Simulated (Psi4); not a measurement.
# Field calculation, with input and output: BH4O (charge −1)

The run: field calculation of BH4O, charge −1. Method and program: BHLYP/jun-cc-pV(D+d)Z, RKS, in an applied electric field (Psi4 1.11).

The geometry comes from this level: GFN2-xTB.

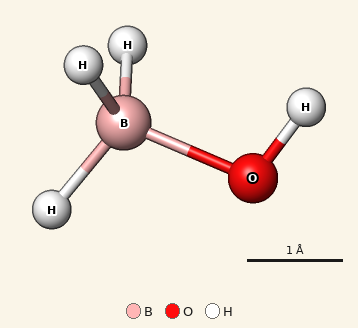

*The structure as given in the input (ball-and-stick view, seen at a tilt).*

Bond lengths as drawn: B–H 1.22 to 1.25 Å, B–O 1.51 Å and H–O 0.96 Å.

Input (calc.py):
```python
import psi4

psi4.set_memory('1600 MB')
psi4.set_num_threads(1)
psi4.core.set_output_file('psi4.out', False)

molecule = psi4.geometry("""
-1 1
B     -0.14110585    -0.32820763    -0.59794714
O     -0.02560579     1.92032079     1.14135678
H      2.00828754    -1.22928574    -0.94437173
H     -1.02479848     0.36881785    -2.60644255
H     -1.49099391    -2.02675017     0.31942041
H      0.67419759     1.29508600     2.68800313
units bohr
symmetry c1
no_reorient
no_com
""")

psi4.set_options({
    'reference': 'rks',
    'scf_type': 'df',
    'perturb_h': True,
    'perturb_with': 'dipole',
    'perturb_dipole': [-0.0, -0.005, -0.0],
})

E, wfn = psi4.energy('bhhlyp/jun-cc-pV(D+d)Z', return_wfn=True)
print(f'total energy {E:.8f} hartree = {E * 27.211386:.5f} eV')
for k, v in sorted(psi4.core.scalar_variables().items()):
    print(f'{k:45s} {v:18.10f}')
```

Machine: 1 thread of Intel Xeon @ 2.50GHz (Skylake/Cascade Lake), 12 GiB of memory available, shared host.

Run as:
```bash
python calc.py
```

Log:
```
=> Loading Basis Set <=

    Name: JUN-CC-PV(D+D)Z
    Role: ORBITAL
    Keyword: BASIS

         ---------------------------------------------------------
                                   SCF
                              RKS Reference
                        1 Threads,   1525 MiB Core
         ---------------------------------------------------------

  ==> Geometry <==

    Molecular point group: c1
    Full point group: C1

    Geometry (in Bohr), charge = -1, multiplicity = 1:

       Center              X                  Y                   Z               Mass
    ------------   -----------------  -----------------  -----------------  -----------------
         B           -0.141105850000    -0.328207630000    -0.597947140000    11.009305360000
         O           -0.025605790000     1.920320790000     1.141356780000    15.994914619570
         H            2.008287540000    -1.229285740000    -0.944371730000     1.007825032230
         H           -1.024798480000     0.368817850000    -2.606442550000     1.007825032230
         H           -1.490993910000    -2.026750170000     0.319420410000     1.007825032230
         H            0.674197590000     1.295086000000     2.688003130000     1.007825032230

  Running in c1 symmetry.

  Rotational constants: A =      3.13834  B =      0.58036  C =      0.55577 [cm^-1]
  Rotational constants: A =  94085.08960  B =  17398.82983  C =  16661.45199 [MHz]
  Nuclear repulsion =   33.211605187842267

  Charge       = -1
  Multiplicity = 1
  Electrons    = 18
  Nalpha       = 9
  Nbeta        = 9

  ==> Algorithm <==

  SCF Algorithm Type is DF.
  DIIS enabled.
  MOM disabled.
  Fractional occupation disabled.
  Guess Type is SAD.
  Energy threshold   = 1.00e-06
  Density threshold  = 1.00e-06
  Integral threshold = 1.00e-12

  ==> Primary Basis <==

  Basis Set: JUN-CC-PV(D+D)Z
    Blend: JUN-CC-PV(D+D)Z
    Number of shells: 28
    Number of basis functions: 56
    Number of Cartesian functions: 58
    Spherical Harmonics?: true
    Max angular momentum: 2

  ==> DFT Potential <==

   => LibXC <=

    Version 7.1.2

   => Composite Functional: BHANDHLYP <=

    BHandHLYP Hyb-GGA Exchange-Correlation Functional

    Defined through Gaussian implementation.

    Deriv               =              1
    GGA                 =           TRUE
    Meta                =          FALSE

    Exchange Hybrid     =           TRUE
    MP2 Hybrid          =          FALSE

   => Exchange Functionals <=

    0.5000         Becke 88

   => Exact (HF) Exchange <=

    0.5000               HF

   => Correlation Functionals <=

    1.0000   Lee, Yang & Parr

   => LibXC Density Thresholds  <==

    XC_HYB_GGA_XC_BHANDHLYP:  1.00E-15

   => Molecular Quadrature <=

    Radial Scheme          =       TREUTLER
    Pruning Scheme         =           NONE
    Nuclear Scheme         =       TREUTLER

    Blocking Scheme        =         OCTREE
    BS radius alpha        =              1
    Pruning alpha          =              1
    Radial Points          =             75
    Spherical Points       =            302
    Total Points           =         131873
    Total Blocks           =           1053
    Max Points             =            256
    Max Functions          =             56
    Weights Tolerance      =       1.00E-15

   => Loading Basis Set <=

    Name: (JUN-CC-PV(D+D)Z AUX)
    Role: JKFIT
    Keyword: DF_BASIS_SCF

  ==> Integral Setup <==

  DFHelper Memory: AOs need 0.007 GiB; user supplied 0.908 GiB.
  SCF_SUBTYPE=INCORE selected. In-core MEM_DF algorithm will be used.
  Using in-core AOs.

  ==> MemDFJK: Density-Fitted J/K Matrices <==

    J tasked:                   Yes
    K tasked:                   Yes
    wK tasked:                   No
    Memory [MiB]:               930
    Algorithm:                 Core
    Schwarz Cutoff:           1E-12
    Mask sparsity (%):       0.0000
    Fitting Condition:        1E-10

   => Auxiliary Basis Set <=

  Basis Set: (JUN-CC-PV(D+D)Z AUX)
    Blend: JUN-CC-PVDZ-JKFIT
    Number of shells: 90
    Number of basis functions: 250
    Number of Cartesian functions: 282
    Spherical Harmonics?: true
    Max angular momentum: 3

  Cached 100.0% of DFT collocation blocks in 0.209 [GiB].

  Perturbing V by -0.005000 mu(y).
  Minimum eigenvalue in the overlap matrix is 3.3579538824E-03.
  Reciprocal condition number of the overlap matrix is 5.5464703337E-04.
    Using symmetric orthogonalization.

  ==> Pre-Iterations <==

  SCF Guess: Superposition of Atomic Densities via on-the-fly atomic UHF (no occupation information).

   -------------------------
    Irrep   Nso     Nmo
   -------------------------
     A         56      56
   -------------------------
    Total      56      56
   -------------------------

  ==> Iterations <==

                           Total Energy        Delta E     RMS |[F,P]|

   @DF-RKS iter SAD:  -101.65385472833007   -1.01654e+02   0.00000e+00
   @DF-RKS iter   1:  -102.21613123466406   -5.62277e-01   1.21911e-02 DIIS/ADIIS
   @DF-RKS iter   2:  -102.09728966072521    1.18842e-01   1.61842e-02 DIIS/ADIIS
   @DF-RKS iter   3:  -102.45786653165280   -3.60577e-01   1.56242e-03 DIIS/ADIIS
   @DF-RKS iter   4:  -102.46131673675080   -3.45021e-03   4.33935e-04 DIIS/ADIIS
   @DF-RKS iter   5:  -102.46167578424593   -3.59047e-04   4.14208e-05 DIIS
   @DF-RKS iter   6:  -102.46168003667748   -4.25243e-06   7.72871e-06 DIIS
   @DF-RKS iter   7:  -102.46168023908263   -2.02405e-07   1.18402e-06 DIIS
   @DF-RKS iter   8:  -102.46168024494581   -5.86319e-09   2.55084e-07 DIIS
  Energy and wave function converged.

  ==> Post-Iterations <==

   Electrons on quadrature grid:
      Ntotal   =   18.0000184112 ; deviation = 1.841e-05

    Orbital Energies [Eh]
    ---------------------

    Doubly Occupied:

       1A    -19.435936     2A     -6.824087     3A     -0.873336
       4A     -0.365330     5A     -0.281387     6A     -0.188148
       7A     -0.185840     8A     -0.109368     9A     -0.076491

    Virtual:

      10A      0.152787    11A      0.158406    12A      0.170951
      13A      0.195000    14A      0.326785    15A      0.342598
      16A      0.365841    17A      0.389143    18A      0.413893
      19A      0.419560    20A      0.456365    21A      0.489734
      22A      0.512003    23A      0.609104    24A      0.620869
      25A      0.752954    26A      0.881530    27A      0.885298
      28A      1.014526    29A      1.041726    30A      1.042926
      31A      1.064293    32A      1.137628    33A      1.389947
      34A      1.452478    35A      1.465548    36A      1.555447
      37A      1.608444    38A      1.652621    39A      1.683403
      40A      1.709323    41A      1.745033    42A      1.882635
      43A      2.007835    44A      2.115854    45A      2.234099
      46A      2.282689    47A      2.348005    48A      2.499277
      49A      2.503159    50A      2.611177    51A      2.635147
      52A      3.269874    53A      3.333823    54A      3.386851
      55A      3.469418    56A      4.051934

    Final Occupation by Irrep:
              A
    DOCC [     9 ]
    NA   [     9 ]
    NB   [     9 ]

  @DF-RKS Final Energy:  -102.46168024494581

   => Energetics <=

    Nuclear Repulsion Energy =             33.2116051878422667
    One-Electron Energy =                -209.3114640164764637
    Two-Electron Energy =                  81.0838341096108763
    DFT Exchange-Correlation Energy =      -7.4456555259225041
    Empirical Dispersion Energy =           0.0000000000000000
    VV10 Nonlocal Energy =                  0.0000000000000000
    Total Energy =                       -102.4616802449458106

Computation Completed

Properties will be evaluated at   0.000000,   0.000000,   0.000000 [a0]

Properties computed using the SCF density matrix

 Multipole Moments:

 ------------------------------------------------------------------------------------
     Multipole            Electronic (a.u.)      Nuclear  (a.u.)        Total (a.u.)
 ------------------------------------------------------------------------------------

 L = 1.  Multiply by 2.5417464519 to convert [e a0] to [Debye]
 Dipole X            :          1.0554473           -0.7436828            0.3117645
 Dipole Y            :        -12.2508479           12.1293961           -0.1214518
 Dipole Z            :         -4.9125014            5.5977278            0.6852264
 Magnitude           :                                                    0.7625502

 ------------------------------------------------------------------------------------

	total time  =          5 seconds =       0.08 minutes
```

Standard output:
```
total energy -102.46168024 hartree = -2788.12433 eV
CURRENT ENERGY                                   -102.4616802449
CURRENT REFERENCE ENERGY                         -102.4616802449
DD SOLVATION ENERGY                                 0.0000000000
DFT FUNCTIONAL TOTAL ENERGY                      -102.4616802449
DFT TOTAL ENERGY                                 -102.4616802449
DFT VV10 ENERGY                                     0.0000000000
DFT XC ENERGY                                      -7.4456555259
GRID ELECTRONS ALPHA                                9.0000092056
GRID ELECTRONS BETA                                 9.0000092056
GRID ELECTRONS TOTAL                               18.0000184112
NUCLEAR REPULSION ENERGY                           33.2116051878
ONE-ELECTRON ENERGY                              -209.3114640165
PCM POLARIZATION ENERGY                             0.0000000000
PE ENERGY                                           0.0000000000
SCF ITERATION ENERGY                             -102.4616802449
SCF ITERATIONS                                      8.0000000000
SCF TOTAL ENERGY                                 -102.4616802449
TWO-ELECTRON ENERGY                                81.0838341096
XC GRID RADIAL POINTS                              75.0000000000
XC GRID SPHERICAL POINTS                          302.0000000000
XC GRID TOTAL POINTS                           131873.0000000000
```

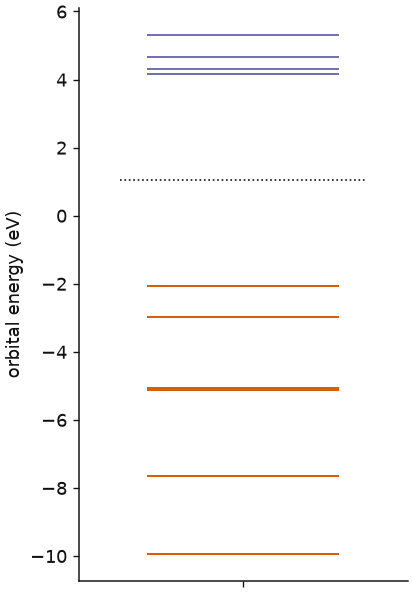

*Orbital energies near the frontier; the dotted line parts filled from empty levels, and levels within 0.02 eV of each other stand side by side.*

Highest filled −2.08 eV, lowest empty 4.16 eV, 6.24 eV apart.

Results in brief:

| quantity | value |
| --- | --- |
| outcome | converged |
| total energy | −102.461680 hartree |
| basis functions | 56 |
| HOMO | −2.08 eV |
| LUMO | 4.16 eV |
| wall time | 7.5 s |
| peak memory | 0.44 GiB |
